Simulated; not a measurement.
# CdF2 monolayer (1T): vibrational entropy S against temperature, fitted and tested on a withheld row

System: CdF2 monolayer (1T), 1 Cd and 2 F in the cell. Cell as run: a = 3.553, b = 3.553, c = 27.600 Å, angles 90.0, 90.0, 120.0°, 3 atoms. From the study “CdF2 monolayer (1T): phonons and vibrational spectra”.

Method: DFT PBE, scalar-relativistic, plane waves, PAW. Settings shared by all rows: cutoff 420 eV, 12×12×1 k-mesh, 6×6×1 q-mesh, fixed occupations. Values taken over the cell's volume include its vacuum. The program's warnings: phonon interpolation lacks quadrupole term and symmetry narrowed by fft grid. Without the field, the optical modes at Γ span 228 to 304 cm⁻¹. In a sheet or slab the interpolated bending branch near Γ is rough, since the rotational sum rule isn't imposed. The starting cell was built on a prototype and not taken from a measurement. These are harmonic frequencies at zero temperature: anharmonic shifts, linewidths and thermal expansion are left out.

Harmonic thermodynamic functions per atom, from the density of states. Interpolated from a 6×6×1 q mesh.

Computed values, one withheld:

```csv
temperature (K),vibrational entropy S (J/mol-atom/K)
0,0.00
100,11.29
200,22.94
300,?
400,38.32
500,43.64
600,48.05
700,51.81
800,55.08
900,57.98
1000,60.58
```

**Question.** What vibrational entropy S should the row at temperature = 300 K hold? Fit a suitable law to the other rows.

**Law.** At high temperature the harmonic entropy is S = 3R [ln(T/θ₀) + 1] + b/T², with kθ₀ the geometric mean of ħω, so S − 3R ln T is a straight line in 1/T² (3R = 24.943 J/(mol K), T in K). Only rows from 300 K up are used. In symbols, S − 3R ln T = c0 + c1 (10⁴/T²), with vibrational entropy S in J/mol-atom/K.

**Fit.** Least squares on 7 rows: the means are 0.026951 for 10⁴/T² and -111.526 for S − 3R ln T; the sums about the means are Sxx = 0.00210642 and Sxy = 0.0239148. So c1 = Sxy/Sxx = 11.3533 and c0 = -111.526 − c1 × 0.026951 = -111.832.

```csv
temperature (K),10⁴/T²,S − 3R ln T,computed,fit,computed − fit
400,0.0625,-111.1275,38.32,38.325,-0.005
500,0.04,-111.3735,43.64,43.636,0.004
600,0.027778,-111.5112,48.05,48.045,0.005
700,0.020408,-111.5962,51.81,51.806,0.004
800,0.015625,-111.6569,55.08,55.082,-0.002
900,0.012346,-111.6949,57.98,57.983,-0.003
1000,0.01,-111.7229,60.58,60.584,-0.004
```

The intercept is 3R (1 − ln θ₀), so θ₀ = exp(1 − c0/3R) = 241 K, or 167 cm⁻¹.

**Prediction.** At temperature = 300 K, 10⁴/T² = 0.11111, the fit gives S − 3R ln T = -110.5705, so the law predicts 31.701 J/mol-atom/K. The computed value is 31.67 J/mol-atom/K, 0.031 below the prediction (0.1 % of it). The row lies beyond the fitted rows, so this is an extrapolation.

So the prediction fails: the law follows the fitted rows but not this one.

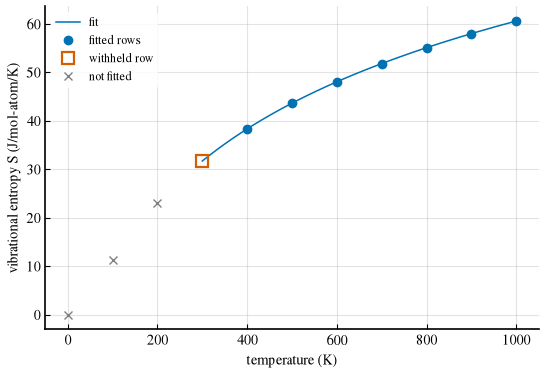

The rows, the fitted law and the withheld row.

Run time: 5.8 min on 8 threads of Arm Neoverse V1, shared host (DFPT phonons, PBE, CdF2, 3 atoms, k-mesh 12×12×1, cutoff 420 eV, q-mesh 6×6×1).

[Logs are printed without paths, hosts, clocks, repeated set-up lines and the standing remarks that a program may print on its own settings, such as how far it seeks lower states.]

[Hosts, paths, dates, database ids (printed as entryN), source tags and the programs' standing remarks are cut or masked in the printed files.]
